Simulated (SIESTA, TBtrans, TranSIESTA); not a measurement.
**Green-function transport: 4 layers of NaF(001) between Nb(100) leads**

How does 4 layers of NaF(001) between Nb(100) leads carry current as the voltage rises? The current runs along the third cell vector; the first and last atoms are layers of the leads.

Method: PBEsol, numerical atomic orbitals (SZP), PseudoDojo norm-conserving files converted to PSML; Green functions with half-infinite leads, in the first sound run; inputs show where later runs differ, in SIESTA 5.4.2, TranSIESTA 5.4.2 and TBtrans 5.4.2.

**1. Set-up**

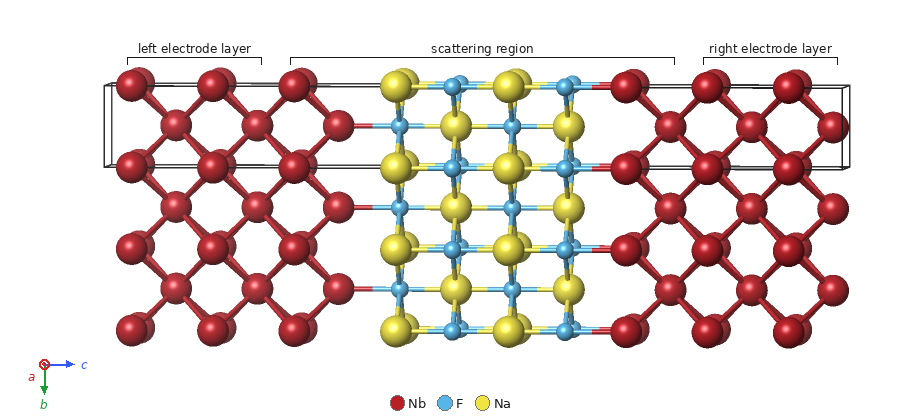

Start, viewed from the side, with the c axis across the page; niobium red, fluorine blue, sodium yellow. 1×3×1 cells are drawn. Some periodic images of atoms are drawn too.

The cell holds 20 atoms: 12 Nb, 4 F and 4 Na. Cell: a = 3.320 Å, b = 3.320 Å, c = 30.160 Å, α = 90.0°, β = 90.0°, γ = 90.0°. Regions: left electrode layer, 4 atoms (4 Nb); scattering region, 12 atoms (4 Nb, 4 F and 4 Na); right electrode layer, 4 atoms (4 Nb). The structure's axis is c.

Structure file:

```cif
data_structure
_symmetry_space_group_name_H-M 'P 1'
_symmetry_Int_Tables_number 1
_cell_length_a 3.3200
_cell_length_b 3.3200
_cell_length_c 30.1600
_cell_angle_alpha 90.000
_cell_angle_beta 90.000
_cell_angle_gamma 90.000
_cell_volume 332.44
loop_
_atom_site_label
_atom_site_type_symbol
_atom_site_fract_x
_atom_site_fract_y
_atom_site_fract_z
_atom_site_occupancy
Nb1 Nb 0.00000 0.00000 0.02752 1
Nb2 Nb 0.50000 0.50000 0.08256 1
Nb3 Nb 0.00000 0.00000 0.13760 1
Nb4 Nb 0.50000 0.50000 0.19264 1
Nb5 Nb 0.00000 0.00000 0.24768 1
Nb6 Nb 0.50000 0.50000 0.30272 1
F7 F 0.50000 0.50000 0.38561 1
Na8 Na 0.00000 0.00000 0.38561 1
F9 F 0.00000 0.00000 0.46187 1
Na10 Na 0.50000 0.50000 0.46187 1
F11 F 0.50000 0.50000 0.53813 1
Na12 Na 0.00000 0.00000 0.53813 1
F13 F 0.00000 0.00000 0.61439 1
Na14 Na 0.50000 0.50000 0.61439 1
Nb15 Nb 0.00000 0.00000 0.69728 1
Nb16 Nb 0.50000 0.50000 0.75232 1
Nb17 Nb 0.00000 0.00000 0.80736 1
Nb18 Nb 0.50000 0.50000 0.86240 1
Nb19 Nb 0.00000 0.00000 0.91744 1
Nb20 Nb 0.50000 0.50000 0.97248 1
```

**2. The electrode**

First the electrode alone: a periodic run of one principal layer, saved for the self-energies. Its Fermi level is the reference for all that follows.

ELEC.fdf

```
SystemLabel ELEC
NumberOfAtoms 4
NumberOfSpecies 3
%block ChemicalSpeciesLabel
  1 41 Nb
  2 9 F
  3 11 Na
%endblock ChemicalSpeciesLabel
LatticeConstant 1.0 Ang
%block LatticeVectors
  3.320000 0.000000 0.000000
  0.000000 3.320000 0.000000
  0.000000 0.000000 6.640000
%endblock LatticeVectors
AtomicCoordinatesFormat Ang
%block AtomicCoordinatesAndAtomicSpecies
  0.000000 0.000000 0.830000 1
  1.660000 1.660000 2.490000 1
  0.000000 0.000000 4.150000 1
  1.660000 1.660000 5.810000 1
%endblock AtomicCoordinatesAndAtomicSpecies
XC.Functional GGA
XC.Authors PBEsol
PAO.BasisSize SZP
PAO.EnergyShift 0.01 Ry
PAO.SplitNorm 0.15
Mesh.Cutoff 300 Ry
ElectronicTemperature 300 K
Spin non-polarized
MaxSCFIterations 200
SCF.MustConverge true
SCF.DM.Tolerance 0.0001
SCF.H.Tolerance 0.001 eV
SCF.Mixer.Method Pulay
SCF.Mixer.Weight 0.05
SCF.Mixer.History 10
WriteMullikenPop 1
%block kgrid.MonkhorstPack
  8 0 0 0.0
  0 8 0 0.0
  0 0 14 0.0
%endblock kgrid.MonkhorstPack
Diag.ParallelOverK true
TS.HS.Save true
TS.DE.Save true
```

Started as:

```
> OMP_NUM_THREADS=1 mpirun -n 4 siesta ELEC.fdf > main.lead.out
```

The program printed:

```text
[set-up: chosen lines alone; mixer, timer, moment and ruler lines and repeats of a warning are left out throughout]
                           *  WELCOME TO SIESTA  *
reinit: Reading from file ELEC.fdf
reinit: System Label: ELEC
Semicore shell(s) with  8 electrons included in the valence for Nb
Semicore shell(s) with  8 electrons included in the valence for Na
%block PAO.Basis                 # Define Basis set
# WARNING: This information might be incomplete!
Nb                    5                    # Species label, number of l-shells
 n=4   0   1                         # n, l, Nzeta
   3.051
   1.000
 n=5   0   1                         # n, l, Nzeta
   7.906
   1.000
 n=4   1   1                         # n, l, Nzeta
   3.504
   1.000
 n=5   1   1                         # n, l, Nzeta
   7.906
   1.000
 n=4   2   1                         # n, l, Nzeta
   6.130
   1.000
F                     2                    # Species label, number of l-shells
 n=2   0   1                         # n, l, Nzeta
   3.215
   1.000
 n=2   1   1 P   1                   # n, l, Nzeta, Polarization, NzetaPol
   3.921
   1.000
Na                    4                    # Species label, number of l-shells
 n=2   0   1                         # n, l, Nzeta
   2.609
   1.000
 n=3   0   1                         # n, l, Nzeta
   8.826
   1.000
 n=2   1   1                         # n, l, Nzeta
   3.003
   1.000
 n=3   1   1                         # n, l, Nzeta
   8.826
   1.000
%endblock PAO.Basis
siesta: System type = bulk
initatomlists: Number of atoms, orbitals, and projectors:      4    52    72
redata: Spin configuration                          = none
redata: Mesh Cutoff                                 =   300.0000 Ry
redata: Max. number of SCF Iter                     =      200
Total number of electrons:    52.000000
siesta: k-grid: Number of k-points = 488
Attempting to read DM from file... Failed...
InitMesh: MESH = 36 x 36 x 72 = 93312
InitMesh: Mesh cutoff (required, used) =   300.000   324.961 Ry
[...]
iscf     Eharris(eV)        E_KS(eV)     FreeEng(eV)     dDmax    Ef(eV) dHmax(eV)
   scf:    1    -6755.329717    -6770.319965    -6770.333249  0.444208 -3.149057  4.956088
   scf:    2    -6770.864811    -6770.593847    -6770.606779  0.020857 -3.227622  4.609421
   scf:    3    -6773.528779    -6772.318768    -6772.330648  0.246865 -4.253081  0.023634
   scf:    4    -6772.318865    -6772.318818    -6772.330734  0.000554 -4.253169  0.021590
   scf:    5    -6772.318747    -6772.318794    -6772.330851  0.002167 -4.270062  0.000224
   scf:    6    -6772.318794    -6772.318794    -6772.330851  0.000002 -4.270048  0.000196
SCF Convergence by DM+H criterion
max |DM_out - DM_in|         :     0.0000019903
max |H_out - H_in|      (eV) :     0.0001957617
SCF cycle converged after 6 iterations
[...]
siesta: E_KS(eV) =            -6772.3188
[...]
Max    0.000000    constrained
[...]
siesta: Final energy (eV):
siesta:  Band Struct. =   -1419.895852
siesta:       Kinetic =    1962.987893
siesta:       Hartree =     811.160846
siesta:         Edftu =       0.000000
siesta:       Eso     =       0.000000
siesta:    Ext. field =       0.000000
siesta:         Exch. =   -1302.673644
siesta:         Corr. =    -106.992502
siesta:     Bulk bias =       0.000000
siesta:   Exch.-corr. =   -1409.666145
siesta:  Ion-electron =   -3935.425903
siesta:       Ion-ion =   -4201.375485
siesta:       Ekinion =       0.000000
siesta: D3 dispersion =       0.000000
siesta:         Total =   -6772.318794
siesta:         Fermi =      -4.270048
[...]
WARNING: BASIS_ENTHALPY and BASIS_HARRIS_ENTHALPY files are deprecated. They will be removed in future releases.
[...]
Mulliken Atomic Populations:
Atom #   charge [q] valence [e]  Species
     1     0.000000   13.000000  Nb
     2    -0.000000   13.000000  Nb
     3     0.000000   13.000000  Nb
     4    -0.000000   13.000000  Nb
--------------------
 Total     0.000000
[...]
Job completed
Job completed
```

It took 6 s on 4 MPI ranks of Arm Neoverse V2, shared host; peak memory 0.72 GiB.

This step gave:

- free energy: -6772.3309 eV
- Fermi energy: -4.270 eV
- orbitals: 52
- largest coupling past the next principal layer: 0 eV

SIESTA lists orbital radii in bohr. The longest on the lead's atoms, 7.91 bohr, is 4.18 Å, so two such orbitals overlap up to 8.37 Å; the nearest atoms of layers two apart are 8.63 Å apart. The projectors of the pseudopotentials let the Hamiltonian reach a little farther than the overlap.

The open system couples each principal layer to its neighbours alone. The stored Hamiltonian has no element past the next layer.

(Continued in part 2 of 4.)

[Logs are printed without paths, hosts, clocks, repeated set-up lines and the standing remarks that a program may print on its own settings, such as how far it seeks lower states.]

[Hosts, paths, dates, database ids (printed as entryN), source tags and the programs' standing remarks are cut or masked in the printed files.]

[The hand estimate by Mott's formula is printed only where it lies within 25 % of the full integral.]
